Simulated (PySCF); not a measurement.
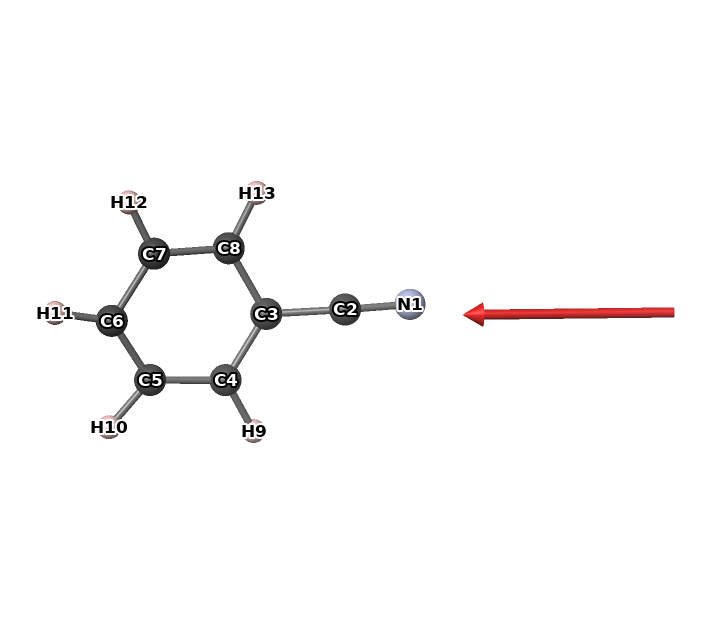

The arrow beside the molecule shows the direction of the dipole moment, from the negative to the positive end (its length means nothing). Geometry: a frame of a GFN2-xTB molecular-dynamics simulation, not a minimum. Properties computed with PBE0/pcSseg-1, gas phase (PySCF 2.14.0).

Estimate the dipole moment.

Answer. 4.71 D; it points from the side of N1 to the side of H11 (the outermost atoms at the two ends).

Timing: the PBE0/pcSseg-1 NMR shielding run behind this (13 atoms in its input) took 46 s of wall time on one thread (processor not recorded).
